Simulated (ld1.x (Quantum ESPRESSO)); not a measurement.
# Pseudopotential generation for terbium: ultrasoft, PBE

Task: generate the file, and judge it by its errors in other configurations, its logarithmic derivatives, its ghosts and its cutoff.

Program: ld1.x (Quantum ESPRESSO) 7.5. Reference atom: PBE, scalar-relativistic, spherical and spin-unpolarised. All values are calculated.

**1. The atom and the settings**

Typed settings, in words:

| Quantity | Value |
| --- | --- |
| element | terbium (Tb, Z = 65) |
| type | ultrasoft |
| frozen core | [Kr] 4d10 |
| valence charge | 19 |
| reference configuration | 4f9 5s2 5p6 5d0 6s2 6p0 |
| partial waves | 5s (bound): rcut 2.05, rcutus 2.55 bohr; 6s (bound): rcut 2.05, rcutus 2.55 bohr; 5p (bound): rcut 2.10, rcutus 2.20 bohr; 6p (bound, empty): rcut 2.10, rcutus 2.20 bohr; 5d (bound, empty): rcut 3.10, rcutus 3.75 bohr; 5d channel at 1.6 Ry: rcut 3.10, rcutus 3.75 bohr; 4f (bound): rcut 1.15, rcutus 1.40 bohr; 4f channel at 3.3 Ry: rcut 1.15, rcutus 1.40 bohr |
| local potential | all-electron potential smoothed inside 1.50 bohr (lloc = -1) |
| core correction | not asked for |
| augmentation charge | PSQ, inside the norm-conserving radii |

**2. Generating the potential**

The input, Tb.in:

```
 &input
   title='Tb', zed=65., rel=1, dft='PBE', iswitch=3,
   config='[Xe] 4f9 5d0 6s2 6p0',
   nld=4, rlderiv=4.05, eminld=-5.0, emaxld=5.0, deld=0.02
 /
 &inputp
   pseudotype=3, tm=.true., lloc=-1, rcloc=1.50,
   nlcc=.false.,
   which_augfun='PSQ', rmatch_augfun_nc=.true.,
   file_pseudopw='Tb.UPF', file_wfcaegen='ae.wfc', file_wfcncgen='nc.wfc', file_beta='beta', file_chi='chi', file_wfcusgen='us.wfc'
 /
8
5S  1  0   2.00   0.00  2.05  2.55  0.0
6S  2  0   2.00   0.00  2.05  2.55  0.0
5P  2  1   6.00   0.00  2.10  2.20  0.0
6P  3  1   0.00   0.00  2.10  2.20  0.0
5D  3  2   0.00   0.00  3.10  3.75  0.0
5D  3  2   0.00   1.60  3.10  3.75  0.0
4F  4  3   9.00   0.00  1.15  1.40  0.0
4F  4  3   0.00   3.30  1.15  1.40  0.0
 &test
   configts(1)='4f9 5s2 5p6 5d0 6s2 6p0'
 /
```

Run with:

```sh
$ ld1.x < Tb.in > Tb.out
```

What the program wrote to Tb.out (without the banner and most projector matrices):

```text
     Program LD1 v.7.5
     --------------------------- All-electron run ----------------------------

     Tb
     scalar relativistic calculation

     atomic number is 65.00
     dft =PBE   lsd =0 sic =0 latt =0  beta=0.20 tr2=1.0E-14
     Exchange-correlation= PBE
                           (   1   4   3   4   0   0   0)
     mesh =1263 r(mesh) =  99.54529 a.u. xmin = -7.00 dx = 0.01250
     1 Ry =  13.60569312 eV, c = 137.03599908

     n l     nl                  e(Ry)          e(Ha)          e(eV)
     1 0     1S 1( 2.00)     -3811.8057     -1905.9029    -51862.2592
     2 0     2S 1( 2.00)      -631.8709      -315.9354     -8597.0414
     2 1     2P 1( 6.00)      -561.4285      -280.7143     -7638.6239
     3 0     3S 1( 2.00)      -140.1452       -70.0726     -1906.7726
     3 1     3P 1( 6.00)      -118.4253       -59.2126     -1611.2582
     4 0     4S 1( 2.00)       -27.7556       -13.8778      -377.6348
     4 1     4P 1( 6.00)       -20.6065       -10.3033      -280.3658
     3 2     3D 1(10.00)       -90.1443       -45.0722     -1226.4764
     5 0     5S 1( 2.00)        -3.4900        -1.7450       -47.4834
     5 1     5P 1( 6.00)        -1.8249        -0.9125       -24.8292
     4 2     4D 1(10.00)       -10.7983        -5.3992      -146.9188
     4 3     4F 1( 9.00)        -0.2226        -0.1113        -3.0293
     5 2     5D 1( 0.00)        -0.0956        -0.0478        -1.3001
     6 0     6S 1( 2.00)        -0.2723        -0.1361        -3.7045
     6 1     6P 1( 0.00)        -0.0861        -0.0431        -1.1719

     final scf error:  9.3E-15 reached in  29 iterations

     Etot =  -23417.890058 Ry,  -11708.945029 Ha, -318616.625721 eV

     Ekin =   25206.987023 Ry,   12603.493512 Ha,  342958.529995 eV
     Encl =  -57232.422066 Ry,  -28616.211033 Ha, -778686.771319 eV
     Eh   =    9119.289929 Ry,    4559.644965 Ha,  124074.260275 eV
     Exc  =    -511.744945 Ry,    -255.872472 Ha,   -6962.644673 eV

     normalization and overlap integrals

     s(1S/1S) =  1.000000  <r> =   0.0215  <r2> =    0.0006  r(max) =   0.0136
     s(2S/2S) =  1.000000  <r> =   0.0915  <r2> =    0.0099  r(max) =   0.0772
     s(2P/2P) =  1.000000  <r> =   0.0809  <r2> =    0.0080  r(max) =   0.0632
     s(3S/3S) =  1.000000  <r> =   0.2393  <r2> =    0.0655  r(max) =   0.2205
     s(3P/3P) =  1.000000  <r> =   0.2381  <r2> =    0.0657  r(max) =   0.2150
     s(4S/4S) =  1.000000  <r> =   0.5414  <r2> =    0.3309  r(max) =   0.5031
     s(4P/4P) =  1.000000  <r> =   0.5736  <r2> =    0.3743  r(max) =   0.5289
     s(3D/3D) =  1.000000  <r> =   0.2165  <r2> =    0.0551  r(max) =   0.1761
     s(5S/5S) =  1.000000  <r> =   1.3267  <r2> =    1.9829  r(max) =   1.1772
     s(5P/5P) =  1.000000  <r> =   1.5733  <r2> =    2.8232  r(max) =   1.3507
     s(4D/4D) =  1.000000  <r> =   0.6238  <r2> =    0.4517  r(max) =   0.5491
     s(4F/4F) =  1.000000  <r> =   0.9101  <r2> =    1.1651  r(max) =   0.5561
     s(5D/5D) =  1.000000  <r> =   3.4626  <r2> =   15.4701  r(max) =   2.1183
     s(6S/6S) =  1.000000  <r> =   4.1636  <r2> =   19.7612  r(max) =   3.5364
     s(6P/6P) =  1.000000  <r> =   5.9742  <r2> =   41.2636  r(max) =   4.8337

     ------------------------ End of All-electron run ------------------------

     --------------------- Generating US pseudopotential ---------------------

      Generating local potential from pseudized AE potential:
      Matching radius rcloc =   1.5000

      Local pseudo, rcloc= 1.493 Estimated cut-off energy=    11.20 Ry
      Wfc-us  5S rcutus= 2.523  Estimated cut-off energy=     9.01 Ry
      Wfc-us  6S rcutus= 2.523  Estimated cut-off energy=    18.36 Ry
      Wfc-us  5P rcutus= 2.227  Estimated cut-off energy=    16.85 Ry
      Wfc-us  6P rcutus= 2.227  Estimated cut-off energy=    29.48 Ry
      Wfc-us  5D rcutus= 3.764  Estimated cut-off energy=     8.06 Ry
      Wfc-us  5D rcutus= 3.764  Estimated cut-off energy=     8.13 Ry
      Wfc-us  4F rcutus= 1.385  Estimated cut-off energy=    82.76 Ry
      Wfc-us  4F rcutus= 1.385  Estimated cut-off energy=    70.90 Ry

     Q pseudized with Bessel functions
     Expected ecutrho=     450.7700 due to l1=  2   l2=  3

     ------------------- End of pseudopotential generation -------------------

     [... the all-electron block is printed once more ...]


     Computing logarithmic derivative in   4.03248
     Computing logarithmic derivative in   4.03248
     Computing the partial wave expansion
     R is outside the sphere for l=    0 j= 0.00
     R is outside the sphere for l=    0 j= 0.00
     R is outside the sphere for l=    1 j= 0.00
     R is outside the sphere for l=    1 j= 0.00
     R is outside the sphere for l=    2 j= 0.00
     R is outside the sphere for l=    2 j= 0.00
     R is outside the sphere for l=    3 j= 0.00
     R is outside the sphere for l=    3 j= 0.00

     ---------------------- Testing the pseudopotential ----------------------

     Tb
     scalar relativistic calculation

     atomic number is 65.00   valence charge is 19.00
     dft =PBE   lsd =0 sic =0 latt =0  beta=0.20 tr2=1.0E-14
     mesh =1263 r(mesh) =  99.54529 xmin = -7.00 dx = 0.01250

     n l     nl             e AE (Ry)        e PS (Ry)    De AE-PS (Ry)
     4 3     4F   1( 9.00)       -0.22265       -0.22261       -0.00004
     1 0     5S   1( 2.00)       -3.48997       -3.48991       -0.00005
     2 1     5P   1( 6.00)       -1.82491       -1.82486       -0.00005
     3 2     5D   1( 0.00)       -0.09556       -0.09554       -0.00002
     2 0     6S   1( 2.00)       -0.27228       -0.27227       -0.00001
     3 1     6P   1( 0.00)       -0.08613       -0.08612       -0.00001

     eps = 5.2E-15  iter =  9

     Etot =  -23417.890058 Ry,  -11708.945029 Ha, -318616.625721 eV
     Etotps =  -258.542226 Ry,    -129.271113 Ha,   -3517.646182 eV

     Ekin =      72.316427 Ry,      36.158213 Ha,     983.915107 eV
     Encl =    -636.999511 Ry,    -318.499756 Ha,   -8666.819872 eV
     Ehrt =     246.197327 Ry,     123.098663 Ha,    3349.685277 eV
     Ecxc =     -26.610078 Ry,     -13.305039 Ha,    -362.048556 eV
     Epseu=      86.553610 Ry,      43.276805 Ha,    1177.621861 eV

     ---------------------- End of pseudopotential test ----------------------
```

Wall time 1.9 s (1 thread of Neoverse-V1, shared host). This counts the later configuration tests of the new file too.

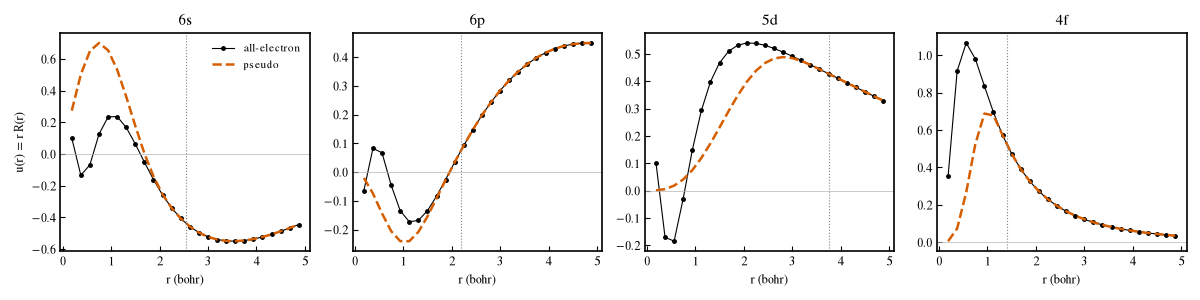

Bound waves of the atom and their pseudo partners (6s, 6p, 5d, 4f), with the matching radii dotted. The curves join 26 sampled radii, too few to resolve the innermost nodes.

**3. Configuration tests**

The input, Tb.test.in:

```
 &input
   title='Tb', zed=65., rel=1, dft='PBE', iswitch=2,
   config='[Xe] 4f9 5d0 6s2 6p0'
 /
 &test
   file_pseudo='Tb.UPF', nconf=8,
   configts(1)='4f9 5s2 5p6 5d0 6s2 6p0',
   configts(2)='4f9 5s2 5p6 5d0 6s1 6p0',
   configts(3)='4f9 5s2 5p6 5d0 6s0 6p0',
   configts(4)='4f8 5s2 5p6 5d0 6s0 6p0',
   configts(5)='4f9 5s2 5p6 5d1 6s0 6p0',
   configts(6)='4f8 5s2 5p6 5d0 6s2 6p0',
   configts(7)='4f9 5s1 5p6 5d0 6s2 6p0',
   configts(8)='4f8 5s2 5p6 5d1 6s2 6p0'
 /
```

Run with:

```sh
$ ld1.x < Tb.test.in > Tb.test.out
```

Tb.test.out, the pseudopotential blocks:

```text
     ---------------------- Testing the pseudopotential ----------------------

     Tb
     scalar relativistic calculation

     atomic number is 65.00   valence charge is 19.00
     dft =PBE   lsd =0 sic =0 latt =0  beta=0.20 tr2=1.0E-14
     mesh =1263 r(mesh) =  99.54529 xmin = -7.00 dx = 0.01250

     n l     nl             e AE (Ry)        e PS (Ry)    De AE-PS (Ry)
     4 3     4F   1( 9.00)       -0.22265       -0.22261       -0.00004
     1 0     5S   1( 2.00)       -3.48997       -3.48991       -0.00005
     2 1     5P   1( 6.00)       -1.82491       -1.82486       -0.00005
     3 2     5D   1( 0.00)       -0.09556       -0.09554       -0.00002
     2 0     6S   1( 2.00)       -0.27228       -0.27227       -0.00001
     3 1     6P   1( 0.00)       -0.08613       -0.08612       -0.00001

     eps = 5.2E-15  iter =  9

     Etot =  -23417.890058 Ry,  -11708.945029 Ha, -318616.625721 eV
     Etotps =  -258.542226 Ry,    -129.271113 Ha,   -3517.646182 eV

     Ekin =      72.316427 Ry,      36.158213 Ha,     983.915107 eV
     Encl =    -636.999511 Ry,    -318.499756 Ha,   -8666.819871 eV
     Ehrt =     246.197327 Ry,     123.098663 Ha,    3349.685277 eV
     Ecxc =     -26.610078 Ry,     -13.305039 Ha,    -362.048556 eV
     Epseu=      86.553610 Ry,      43.276805 Ha,    1177.621861 eV

     ---------------------- End of pseudopotential test ----------------------

     ---------------------- Testing the pseudopotential ----------------------

     Tb
     [...]
     n l     nl             e AE (Ry)        e PS (Ry)    De AE-PS (Ry)
     4 3     4F   1( 9.00)       -0.68946       -0.69015        0.00070
     1 0     5S   1( 2.00)       -3.96157       -3.95818       -0.00339
     2 1     5P   1( 6.00)       -2.29533       -2.29188       -0.00345
     3 2     5D   1( 0.00)       -0.51132       -0.50946       -0.00186
     2 0     6S   1( 1.00)       -0.64230       -0.64174       -0.00056
     3 1     6P   1( 0.00)       -0.39677       -0.39618       -0.00059

     eps = 3.7E-15  iter = 11

     Etot =  -23417.437082 Ry,  -11708.718541 Ha, -318610.462666 eV
     Etotps =  -258.089355 Ry,    -129.044677 Ha,   -3511.484558 eV
     dEtot_ae =       0.452976 Ry
     dEtot_ps =       0.452871 Ry,   Delta E=       0.000105 Ry

     [...]
     ---------------------- End of pseudopotential test ----------------------

     ---------------------- Testing the pseudopotential ----------------------

     Tb
     [...]
     n l     nl             e AE (Ry)        e PS (Ry)    De AE-PS (Ry)
     4 3     4F   1( 9.00)       -1.23653       -1.24239        0.00587  !
     1 0     5S   1( 2.00)       -4.51437       -4.51253       -0.00184
     2 1     5P   1( 6.00)       -2.84375       -2.84136       -0.00239
     3 2     5D   1( 0.00)       -0.99868       -0.99680       -0.00188
     2 0     6S   1( 0.00)       -1.05344       -1.05496        0.00152
     3 1     6P   1( 0.00)       -0.73916       -0.73865       -0.00051

     eps = 9.9E-15  iter = 11

     Etot =  -23416.590081 Ry,  -11708.295041 Ha, -318598.938634 eV
     Etotps =  -257.242101 Ry,    -128.621050 Ha,   -3499.957080 eV
     dEtot_ae =       1.299977 Ry
     dEtot_ps =       1.300125 Ry,   Delta E=      -0.000148 Ry

     [...]
     ---------------------- End of pseudopotential test ----------------------
```

5 tests gave no usable energy difference (4f8 5s2 5p6 5d0 6s0 6p0; 4f9 5s2 5p6 5d1 6s0 6p0; 4f8 5s2 5p6 5d0 6s2 6p0; 4f9 5s1 5p6 5d0 6s2 6p0; others); the test run stopped with "negative rho".

The tests as a table, with energies relative to 4f9 5s2 5p6 5d0 6s2 6p0.

| valence configuration | charge | ΔE all-electron (eV) | error AE − PS (meV) |
| --- | --- | --- | --- |
| 4f9 5s2 5p6 5d0 6s1 6p0 | +1 | 6.163 | +1.4 |
| 4f9 5s2 5p6 5d0 6s0 6p0 | +2 | 17.687 | -2.0 |

**4. Scattering by logarithmic derivatives**

Taken from the files of the generation run. The phase is arctan(r·u′/u) with u = r·R, unwrapped, with energies in Ry. A pole is an energy at which the radial function vanishes at the test radius. The pseudo phase is shifted by a multiple of π to meet the all-electron one at the reference energy. Levels narrower than the energy grid can be missing from the poles. Left out: s, where the overlap operator is not positive , so their phases aren't trusted. The last column is the largest difference on the grid between −1 and +1 Ry.

| channel | radius (bohr) | reference (Ry) | poles AE | poles PS | window around the reference with phases within 0.05 rad (Ry) | largest difference near zero (rad) |
| --- | --- | --- | --- | --- | --- | --- |
| p | 4.03 | -0.09 | -1.81, 1.22 | -1.81, 1.22 | the whole range | 0.000 |
| d | 4.03 | -0.10 | 0.16, 2.64 | 0.16, 2.58 | below 3.3 | 0.015 |
| f | 4.03 | -0.22 | -0.21, 1.88, 4.85 | -0.21, 1.88, 4.86 | the whole range | 0.001 |

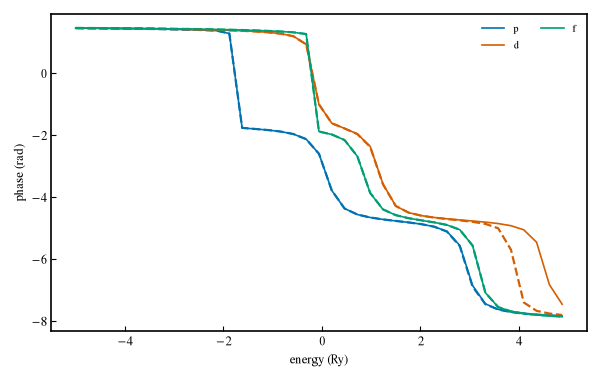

All-electron (solid) and pseudo (dashed) phases against energy.

**5. Plane-wave convergence, by spherical Bessel functions**

This step uses the generator's waves and projectors in a separate script. Basis: spherical Bessel functions vanishing at 20 bohr, q² up to the cutoff; potential fixed at the reference.

No cutoffs are read. The overlap operator is not positive in s (lowest eigenvalue -0.030), so the test is not defined there. The ghost test is not conclusive.

**6. Results**

| quantity | value |
| --- | --- |
| cutoffs | not determined |
| bound ghosts | not determined |
| largest test error (AE − PS) | -2.0 meV, for 4f9 5s2 5p6 5d0 6s0 6p0 (5 tests unsolved) |
| largest phase difference near zero energy, channels read | 0.015 rad |
| lowest eigenvalue of the overlap (Bessel basis) | -0.030 (s) |
| density cutoff estimated by the generator | 451 Ry |

**Reading.** The overlap operator is not positive definite in s, so a plane-wave run would break down once the basis is large enough. The worst unpolarised test, 4f9 5s2 5p6 5d0 6s0 6p0, is off by 2.0 meV on 17.7 eV; by total energies transferability rates as very good where solved. The test run broke off, so later configurations gave nothing; the verdict rests on few tests. No cutoffs are read. Ghosts could not be judged. Near zero energy the phases of the channels with partial waves that could be evaluated agree within 0.015 rad. These are tests on the free atom; a crystal test is still owed.
